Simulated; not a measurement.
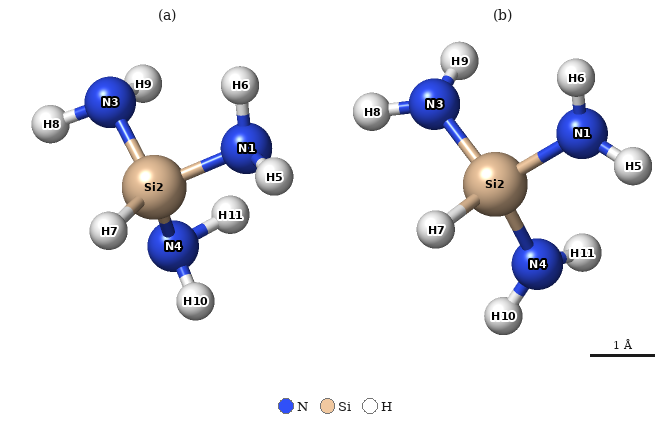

The structure of SiN$_{3}$H$_{7}$ before (left) and after (right) a relaxation, at one scale.

The picture is a ball-and-stick view, seen from a free direction.

The run was meant to prepare an end point of a later path (inversion) calculation, from a guessed geometry; whether the relaxed structure still is that end point isn't judged here.

Level of theory: RHF/def2-SVP.

The input:
```yaml
crystal:
  periodic: [false, false, false]
  atoms:
    - { symbol: "N", position_ang: [-1.1006, 0.7346, -0.2628] }
    - { symbol: Si, position_ang: [0.4315, 0.3475, -0.0277] }
    - { symbol: "N", position_ang: [0.2808, -0.2969, 1.4802] }
    - { symbol: "N", position_ang: [0.5594, -1.0176, -0.95] }
    - { symbol: H, position_ang: [-1.1799, 1.5977, -0.8833] }
    - { symbol: H, position_ang: [-1.5022, 1.1043, 0.6274] }
    - { symbol: H, position_ang: [1.475, 1.3791, -0.2574] }
    - { symbol: H, position_ang: [1.2277, -0.7591, 1.6825] }
    - { symbol: H, position_ang: [-0.3657, -1.0303, 1.4766] }
    - { symbol: H, position_ang: [0.7297, -0.7738, -1.876] }
    - { symbol: H, position_ang: [-0.4904, -1.3425, -0.989] }
basis:
  gaussian: { orbitals: def2-SVP }
hamiltonian:
  xc: hf
relax:
  f_tol: 0.015
  max_steps: 40
```

Run as
```bash
dft run input.yaml --threads 1 --pin off --max-ram 2048MiB --backend cpu --events-out ev --progress --plain --runs-dir out
```

Summarise the run.

Answer. Over 10 geometry steps the energy falls by 235.7 kJ/mol. Largest force component: 6.8 eV/Å at the start, 0.014 eV/Å at the end. H11 moves most after the best rigid fit: 0.65 Å. Largest moves by element: H 0.65 Å, N 0.59 Å, Si 0.15 Å. Some distances before and after: N1–Si2 1.598 → 1.717 Å, N4–H11 1.100 → 1.001 Å, Si2–N3 1.647 → 1.724 Å, N1–H5 1.066 → 1.000 Å. Among the angles between lasting bonds that change: Si2–N4–H11 101.0° → 121.9°, N3–Si2–N4 101.2° → 121.0°, Si2–N3–H8 105.1° → 121.3°.

Run time: the run behind this (11 atoms in its input) needed 48 s of wall time on one thread of Intel Xeon at 2.5 GHz (Skylake/Cascade Lake). The host was shared, and the program was a development build.
